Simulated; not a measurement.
**Geometry relaxation, with input and output: HfH2ClOF3**

- system: HfH2ClOF3
- method: RKS r2SCAN-D4/def2-SVP

It belongs to a series of runs on one base structure; here: end point B relaxed. Figures and captions count atoms from 1; the log counts them from 0 in places.

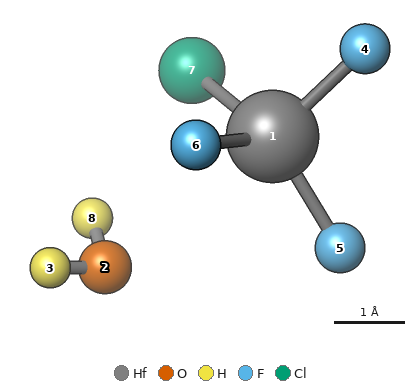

Figure 1. The structure as given in the input (ball-and-stick view, seen at a tilt; atoms are numbered from 1 in the order of the input). Sticks mark near contacts. Bond lengths as drawn: Cl–Hf 2.48 Å, F–Hf 1.89 to 1.90 Å and H–O 0.97 to 0.99 Å.

## Summary

| quantity | value |
| --- | --- |
| outcome | converged |
| total energy | −24053.4018 eV |
| mean-field energy | −24053.3616 eV |
| largest force (length of the vector) at the end | 0.006 eV/Å |
| hardware | 4 threads of Arm Neoverse V2, 24 GiB of memory available, shared host |
| wall time | 46 s (CPU time 2.9 min) |
| peak memory | 0.21 GiB |

## Input
```yaml
crystal:
  periodic: [false, false, false]
  atoms:
    - { symbol: Hf, position_ang: [0.488373, -0.270305, -0.411964] }
    - { symbol: O, position_ang: [-0.53772, -0.294192, 2.672147] }
    - { symbol: H, position_ang: [-1.284388, -0.884023, 2.840478] }
    - { symbol: F, position_ang: [1.267647, -0.402905, -2.133978] }
    - { symbol: F, position_ang: [0.298142, 1.598886, -0.139619] }
    - { symbol: F, position_ang: [-1.203526, -1.123286, -0.593541] }
    - { symbol: Cl, position_ang: [2.037637, -1.451016, 1.124972] }
    - { symbol: H, position_ang: [0.256234, -0.840959, 2.879005] }
basis:
  gaussian: { orbitals: def2-SVP }
hamiltonian:
  xc: r2scan
  dispersion: d4
relax:
  f_tol: 0.03
  max_steps: 50
```

Command:
```bash
dft run input.yaml --threads 4 --pin off --max-ram 5120MiB --backend cpu --events-out ev --progress --plain --runs-dir out
```

## What the program printed
```
The last accepted step is kept in [file] (removed where the run ends without a failure and the disk answers)
Engine: dft, aarch64-unknown-linux-gnu
Functional definition: r2SCAN
  parameter k0 = 0.174
  parameter k1 = 0.065
  parameter a1 = 4.9479
  exchange = r2scan_x(k0 = k0, k1 = k1, a1 = a1)
  correlation = r2scan_c
1212 factors; their error is unknown
mean field evaluation 1: about -24043.2826 eV, gradient 7.6e1 eV
mean field evaluation 2: about -23974.4938 eV, gradient 2.1e2 eV
mean field evaluation 4: about -24052.4296 eV, gradient 1.4e1 eV
mean field evaluation 8: about -24052.7552 eV, gradient 6.1e-2 eV
mean field evaluation 16: about -24052.6683 eV, gradient 8.7e-5 eV
mean field -24052.66830669 eV, -883.9192567867 hartree, gradient 4.0e-5 eV, S^2 0.000000; 0 other end points of the search recorded, 0 dependent functions left out
the calculation of the forces begins
reference -24052.66833422 eV, -883.9192577983 hartree; 33, 33 occupied and 83, 83 virtual orbitals, 1212 factors
relax step   1: F+E_penalty+E_count = -24052.70646825 eV  Δ(F+E_penalty+E_count) = +0.000e0 eV  max|allowed force component| = 1.288e0 eV/Å  Δτ_max = 0.0000 Å  (29 SCF iters, accepted)
these checks for a lower state are left out or cut short: starts, cluster_reference, orbital_swaps, neighbouring_geometries, increment
1212 factors; their error is unknown
mean field -24052.84981892 eV, -883.9259272383 hartree, gradient 8.0e-6 eV, S^2 0.000000; 0 other end points of the search recorded, 0 dependent functions left out
[... from here on the field's lines of each further geometry are left out, up to the last ...]
relax step   2: F+E_penalty+E_count = -24052.88876431 eV  Δ(F+E_penalty+E_count) = -1.823e-1 eV  max|allowed force component| = 1.244e0 eV/Å  Δτ_max = 0.1955 Å  (36 SCF iters, accepted)
relax step   3: F+E_penalty+E_count = -24053.09927495 eV  Δ(F+E_penalty+E_count) = -2.105e-1 eV  max|allowed force component| = 1.194e0 eV/Å  Δτ_max = 0.1902 Å  (36 SCF iters, accepted)
relax step   4: F+E_penalty+E_count = -24053.30454756 eV  Δ(F+E_penalty+E_count) = -2.053e-1 eV  max|allowed force component| = 1.466e0 eV/Å  Δτ_max = 0.1955 Å  (36 SCF iters, accepted)
relax step   5: F+E_penalty+E_count = -24053.36298152 eV  Δ(F+E_penalty+E_count) = -5.843e-2 eV  max|allowed force component| = 1.058e0 eV/Å  Δτ_max = 0.1417 Å  (37 SCF iters, accepted)
relax step   6: F+E_penalty+E_count = -24053.38054063 eV  Δ(F+E_penalty+E_count) = -1.756e-2 eV  max|allowed force component| = 2.081e-1 eV/Å  Δτ_max = 0.1998 Å  (36 SCF iters, accepted)
relax step   7: F+E_penalty+E_count = -24053.39513191 eV  Δ(F+E_penalty+E_count) = -1.459e-2 eV  max|allowed force component| = 2.038e-1 eV/Å  Δτ_max = 0.0936 Å  (30 SCF iters, accepted)
relax step   8: F+E_penalty+E_count = -24053.39787557 eV  Δ(F+E_penalty+E_count) = -2.744e-3 eV  max|allowed force component| = 1.639e-1 eV/Å  Δτ_max = 0.0533 Å  (30 SCF iters, accepted)
relax step   9: F+E_penalty+E_count = -24053.39944167 eV  Δ(F+E_penalty+E_count) = -1.566e-3 eV  max|allowed force component| = 6.795e-2 eV/Å  Δτ_max = 0.0244 Å  (31 SCF iters, accepted)
relax step  10: F+E_penalty+E_count = -24053.40078210 eV  Δ(F+E_penalty+E_count) = -1.340e-3 eV  max|allowed force component| = 5.244e-2 eV/Å  Δτ_max = 0.0490 Å  (29 SCF iters, accepted)
relax step  11: F+E_penalty+E_count = -24053.40130318 eV  Δ(F+E_penalty+E_count) = -5.211e-4 eV  max|allowed force component| = 1.464e-1 eV/Å  Δτ_max = 0.0616 Å  (29 SCF iters, accepted)
relax step  12: F+E_penalty+E_count = -24053.40163885 eV  Δ(F+E_penalty+E_count) = -3.357e-4 eV  max|allowed force component| = 4.148e-2 eV/Å  Δτ_max = 0.0055 Å  (32 SCF iters, accepted)
relax step  13: F+E_penalty+E_count = -24053.40164995 eV  Δ(F+E_penalty+E_count) = -1.110e-5 eV  max|allowed force component| = 4.986e-2 eV/Å  Δτ_max = 0.0171 Å  (32 SCF iters, accepted)
the calculation of the forces begins
reference -24053.36161092 eV, -883.9447352473 hartree; 33, 33 occupied and 83, 83 virtual orbitals, 1212 factors
relax step  14: F+E_penalty+E_count = -24053.40179602 eV  Δ(F+E_penalty+E_count) = -1.461e-4 eV  max|allowed force component| = 5.048e-3 eV/Å  Δτ_max = 0.0110 Å  (31 SCF iters, accepted)
1212 factors; their error is unknown
mean field evaluation 128: about -24053.3616 eV, gradient 2.3e-2 eV
```

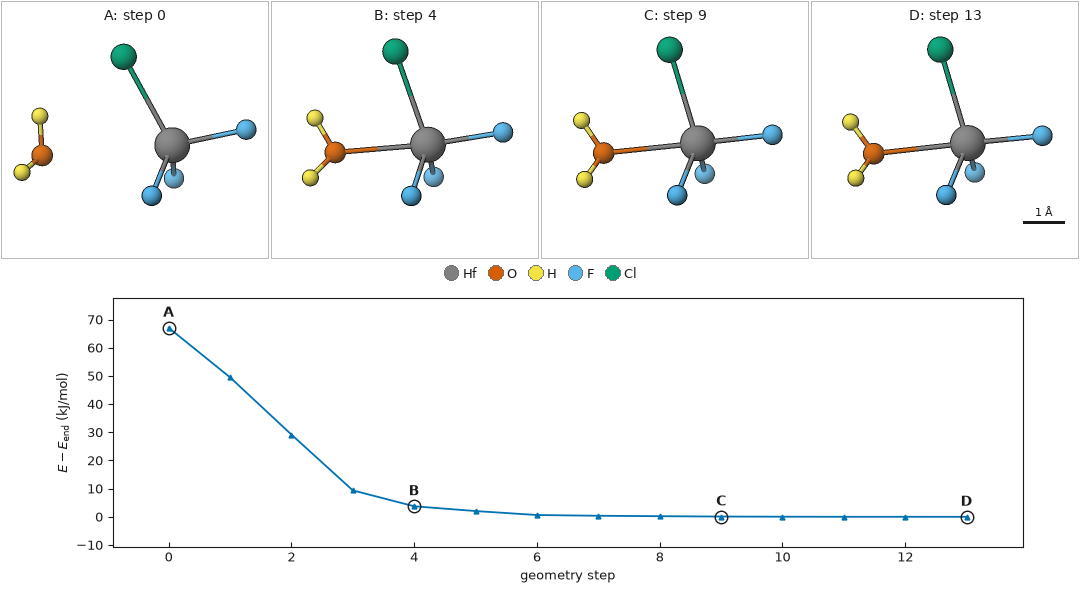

Figure 2. Frames of the relaxation (ball-and-stick view, seen on its broad side) above the curves, on which the letters mark them (the first geometry is step 0 here and step 1 in the log).

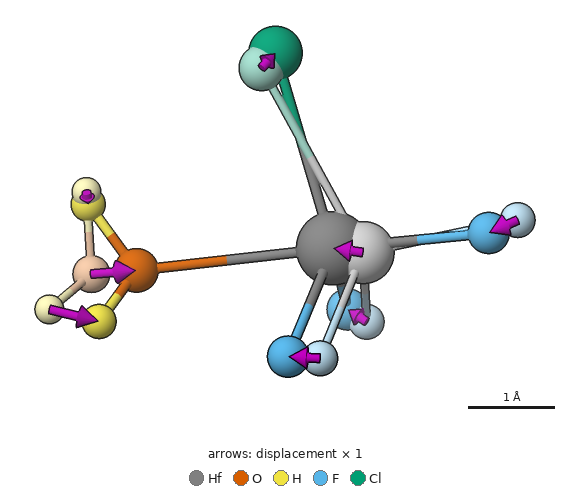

Figure 3. Start (faint) and end (solid) with the displacements as pink arrows, at true length (ball-and-stick view, seen on its broad side). The two geometries are laid on each other by the best rigid fit. H3 moves most after the best rigid fit: 0.61 Å. By element the largest moves are H 0.61 Å, O 0.57 Å, F 0.38 Å, Hf 0.36 Å, Cl 0.26 Å. Among the contacts that change: Hf1–O2 3.250 → 2.345 Å, Hf1–Cl7 2.481 → 2.397 Å, Hf1–F6 1.903 → 1.927 Å, O2–H8 0.986 → 0.969 Å. New bonds form: Hf1–O2 (3.25 → 2.35 Å). Among the angles that change: F6–Hf1–Cl7 113.6° → 121.9°, F4–Hf1–F6 104.3° → 98.2°, F4–Hf1–Cl7 105.8° → 99.8°. The energy falls by 67.1 kJ/mol in 13 geometry steps. Largest force component: 1.3 eV/Å at the start, 0.005 eV/Å at the end. (Atoms are counted from 1 in the order of the input.)

```
mean field -24053.36158245 eV, -883.9447342012 hartree, gradient 6.8e-6 eV, S^2 0.000000; 1 other end points of the search recorded, 0 dependent functions left out
the calculation of the forces begins
reference -24053.36161092 eV, -883.9447352473 hartree; 33, 33 occupied and 83, 83 virtual orbitals, 1212 factors
Total energy: -24053.40182449 eV, -883.9462130685 hartree
Atom 0 at     0.444280    -0.309236    -0.056715 Å, force    -0.001753    -0.002531     0.005048 eV/Å
Atom 1 at    -0.403954    -0.402110     2.127680 Å, force     0.003724     0.001347    -0.001642 eV/Å
Atom 2 at    -1.271629    -0.821330     2.229028 Å, force    -0.002444    -0.001524    -0.000643 eV/Å
Atom 3 at     1.006260    -0.474966    -1.871841 Å, force     0.000139     0.000213    -0.000720 eV/Å
Atom 4 at     0.394416     1.588819     0.140403 Å, force     0.000695     0.003785    -0.001068 eV/Å
Atom 5 at    -1.282488    -1.147905    -0.227000 Å, force    -0.002768    -0.000883    -0.001989 eV/Å
Atom 6 at     2.277497    -1.395939     1.039707 Å, force     0.003011    -0.000733    -0.000399 eV/Å
Atom 7 at     0.158016    -0.705132     2.856238 Å, force    -0.000605     0.000326     0.001413 eV/Å
Dipole moment:    -0.462536    -0.203442     0.959705 e Å
```

## Trajectory as extended XYZ (Å, eV, eV/Å), 14 frames, from step=1 to step=14
```
8
Properties=species:S:1:pos:R:3:forces:R:3 step=1 energy=-24052.70647
Hf    0.4884   -0.2703   -0.4120    0.5078  -0.5691   1.2883
O    -0.5377   -0.2942    2.6721    0.7911  -0.3446  -0.4479
H    -1.2844   -0.8840    2.8405   -0.0009  -0.0412   0.0104
F     1.2676   -0.4029   -2.1340   -0.0126  -0.0023   0.0147
F     0.2981    1.5989   -0.1396    0.0091   0.0072  -0.0045
F    -1.2035   -1.1233   -0.5935    0.0228   0.0139   0.0085
Cl    2.0376   -1.4510    1.1250   -0.6549   0.5330  -0.7692
H     0.2562   -0.8410    2.8790   -0.6623   0.4030  -0.1003
8
Properties=species:S:1:pos:R:3:forces:R:3 step=2 energy=-24052.88876
Hf    0.4917   -0.2899   -0.3169   -0.7587   0.3031   0.0008
O    -0.5064   -0.3335    2.4832    0.4079  -1.2443   0.4690
H    -1.2703   -0.8534    2.8301    0.5028   0.6115  -0.5229
F     1.2509   -0.4099   -2.0563    0.0093  -0.0364   0.1107
F     0.2998    1.5890   -0.1074    0.0524   0.1464   0.1235
F    -1.2017   -1.1262   -0.5574   -0.0937  -0.1195   0.0311
Cl    2.0016   -1.4171    1.0705    0.6729  -0.3952   0.3555
H     0.2568   -0.8267    2.8919   -0.7929   0.7343  -0.5678
8
Properties=species:S:1:pos:R:3:forces:R:3 step=3 energy=-24053.09928
Hf    0.4422   -0.2927   -0.2293   -0.2081  -0.0636   0.4637
O    -0.4662   -0.3855    2.3048    0.4156  -1.1943   1.1712
H    -1.2651   -0.7873    2.7325    0.5705   0.5923  -0.8337
F     1.2237   -0.4200   -1.9609   -0.1007   0.0119   0.1168
F     0.2865    1.5945   -0.0341    0.0134   0.1083   0.0946
F    -1.2400   -1.1454   -0.5032   -0.1471  -0.0984  -0.0166
Cl    2.0840   -1.4422    1.0551    0.2731  -0.0975   0.0707
H     0.2572   -0.7891    2.8728   -0.8167   0.7414  -1.0668
8
Properties=species:S:1:pos:R:3:forces:R:3 step=4 energy=-24053.30455
Hf    0.3890   -0.3104   -0.1050    0.3892  -0.1134   0.2831
O    -0.4096   -0.3708    2.1559    0.1743  -1.1651   1.4658
H    -1.2442   -0.7288    2.5471    0.5015   0.5116  -0.7334
F     1.1695   -0.4304   -1.8389   -0.0890   0.0039   0.0059
F     0.2619    1.5847    0.0642   -0.0160   0.0544   0.0446
F    -1.2847   -1.1692   -0.4294   -0.1928  -0.0930   0.0094
Cl    2.1631   -1.4644    1.0820   -0.1456   0.1204  -0.0777
H     0.2775   -0.7784    2.7616   -0.6215   0.6811  -0.9977
8
Properties=species:S:1:pos:R:3:forces:R:3 step=5 energy=-24053.36298
Hf    0.4001   -0.3198   -0.0753    0.3312  -0.1102   0.0309
O    -0.3634   -0.4067    2.0985   -0.3496  -0.4745   1.0580
H    -1.2467   -0.6925    2.4102    0.3366   0.2487  -0.3572
F     1.1083   -0.4228   -1.8420    0.0089  -0.0333  -0.0524
F     0.2658    1.5742    0.1183    0.0020   0.0325   0.0006
F    -1.2893   -1.1795   -0.3565   -0.0792  -0.0175   0.0070
Cl    2.1802   -1.4589    1.1213   -0.0476   0.1110  -0.1934
H     0.2674   -0.7618    2.7630   -0.2023   0.2433  -0.4934
8
Properties=species:S:1:pos:R:3:forces:R:3 step=6 energy=-24053.38054
Hf    0.4195   -0.3402   -0.0797    0.0213   0.2081   0.0794
O    -0.3758   -0.4367    2.1341   -0.0278  -0.1623   0.0730
H    -1.2977   -0.6153    2.3814    0.1372   0.0113  -0.0688
F     1.0592   -0.4918   -1.8721   -0.0224  -0.0187   0.0638
F     0.3451    1.5551    0.1305   -0.0506  -0.0645  -0.0672
F    -1.3168   -1.1425   -0.3220    0.1006  -0.0030   0.0524
Cl    2.2876   -1.2914    1.1032   -0.0576  -0.0948  -0.0560
H     0.2013   -0.9050    2.7620   -0.1008   0.1240  -0.0766
8
Properties=species:S:1:pos:R:3:forces:R:3 step=7 energy=-24053.39513
Hf    0.4358   -0.3113   -0.0625   -0.0070  -0.0779  -0.0093
O    -0.3797   -0.4315    2.1270   -0.0918  -0.0550   0.1401
H    -1.3006   -0.6558    2.3443    0.2038   0.0286  -0.0899
F     1.0656   -0.4747   -1.8562   -0.0278   0.0001   0.0240
F     0.3095    1.5857    0.1058    0.0111   0.0022   0.0179
F    -1.2822   -1.1528   -0.2765    0.0505   0.0157  -0.0365
Cl    2.2773   -1.3779    1.0688   -0.0849   0.0462  -0.0228
H     0.1966   -0.8496    2.7867   -0.0539   0.0401  -0.0235
8
Properties=species:S:1:pos:R:3:forces:R:3 step=8 energy=-24053.39788
Hf    0.4331   -0.3117   -0.0645    0.0255  -0.0232   0.0155
O    -0.3728   -0.4233    2.1345   -0.1436  -0.0480   0.0449
H    -1.2870   -0.6987    2.3157    0.1639   0.0338  -0.0226
F     1.0557   -0.4742   -1.8596    0.0011   0.0052  -0.0021
F     0.3171    1.5852    0.1146    0.0133   0.0098   0.0082
F    -1.2832   -1.1488   -0.2897   -0.0103  -0.0076   0.0349
Cl    2.2590   -1.3893    1.0691    0.0085   0.0084  -0.0198
H     0.2004   -0.8071    2.8173   -0.0584   0.0217  -0.0590
8
Properties=species:S:1:pos:R:3:forces:R:3 step=9 energy=-24053.39944
Hf    0.4350   -0.3125   -0.0610    0.0172   0.0115  -0.0020
O    -0.3803   -0.4182    2.1315   -0.0570   0.0002  -0.0055
H    -1.2874   -0.7170    2.2995    0.0679   0.0021  -0.0023
F     1.0475   -0.4773   -1.8595   -0.0018   0.0019  -0.0073
F     0.3314    1.5849    0.1214    0.0124   0.0005   0.0006
F    -1.2851   -1.1468   -0.2735   -0.0124  -0.0132   0.0164
Cl    2.2660   -1.3854    1.0653    0.0018   0.0016  -0.0051
H     0.1955   -0.7955    2.8139   -0.0280  -0.0046   0.0052
8
Properties=species:S:1:pos:R:3:forces:R:3 step=10 energy=-24053.40078
Hf    0.4396   -0.3107   -0.0591    0.0066   0.0209   0.0102
O    -0.3907   -0.4115    2.1305   -0.0233   0.0167  -0.0275
H    -1.2865   -0.7553    2.2690    0.0524  -0.0046   0.0056
F     1.0295   -0.4786   -1.8651   -0.0037  -0.0018  -0.0008
F     0.3591    1.5877    0.1274    0.0052  -0.0096  -0.0022
F    -1.2842   -1.1465   -0.2478   -0.0127  -0.0092  -0.0064
Cl    2.2730   -1.3838    1.0578   -0.0014  -0.0002  -0.0028
H     0.1826   -0.7690    2.8247   -0.0231  -0.0122   0.0239
8
Properties=species:S:1:pos:R:3:forces:R:3 step=11 energy=-24053.40130
Hf    0.4420   -0.3084   -0.0556    0.0039   0.0238  -0.0039
O    -0.4011   -0.4035    2.1300   -0.0933  -0.0449  -0.0005
H    -1.2789   -0.8070    2.2363    0.1464   0.0476   0.0040
F     1.0122   -0.4813   -1.8679   -0.0055  -0.0025   0.0092
F     0.3874    1.5908    0.1325   -0.0003  -0.0149  -0.0001
F    -1.2868   -1.1417   -0.2288   -0.0010  -0.0048  -0.0059
Cl    2.2776   -1.3860    1.0494   -0.0060  -0.0012  -0.0012
H     0.1701   -0.7307    2.8415   -0.0442  -0.0031  -0.0016
8
Properties=species:S:1:pos:R:3:forces:R:3 step=12 energy=-24053.40164
Hf    0.4420   -0.3079   -0.0558    0.0045   0.0013  -0.0003
O    -0.4004   -0.4044    2.1290   -0.0239  -0.0008  -0.0123
H    -1.2755   -0.8087    2.2347    0.0415   0.0075   0.0091
F     1.0110   -0.4812   -1.8682   -0.0015  -0.0006   0.0022
F     0.3875    1.5907    0.1339    0.0000  -0.0004  -0.0002
F    -1.2865   -1.1420   -0.2297    0.0010  -0.0012  -0.0019
Cl    2.2765   -1.3875    1.0491   -0.0031   0.0004  -0.0050
H     0.1677   -0.7268    2.8446   -0.0186  -0.0062   0.0084
8
Properties=species:S:1:pos:R:3:forces:R:3 step=13 energy=-24053.40165
Hf    0.4436   -0.3098   -0.0566   -0.0047  -0.0086  -0.0041
O    -0.4012   -0.3991    2.1262   -0.0137  -0.0296   0.0499
H    -1.2715   -0.8116    2.2343   -0.0022   0.0100  -0.0187
F     1.0098   -0.4733   -1.8705    0.0025   0.0013  -0.0066
F     0.3866    1.5878    0.1421    0.0048   0.0080  -0.0058
F    -1.2814   -1.1511   -0.2307    0.0029   0.0025   0.0005
Cl    2.2749   -1.3985    1.0422    0.0027   0.0016  -0.0017
H     0.1615   -0.7121    2.8505    0.0078   0.0149  -0.0134
8
Properties=species:S:1:pos:R:3:forces:R:3 step=14 energy=-24053.40180
Hf    0.4443   -0.3092   -0.0567   -0.0018  -0.0025   0.0050
O    -0.4040   -0.4021    2.1277    0.0037   0.0013  -0.0016
H    -1.2716   -0.8213    2.2290   -0.0024  -0.0015  -0.0006
F     1.0063   -0.4750   -1.8718    0.0001   0.0002  -0.0007
F     0.3944    1.5888    0.1404    0.0007   0.0038  -0.0011
F    -1.2825   -1.1479   -0.2270   -0.0028  -0.0009  -0.0020
Cl    2.2775   -1.3959    1.0397    0.0030  -0.0007  -0.0004
H     0.1580   -0.7051    2.8562   -0.0006   0.0003   0.0014
```
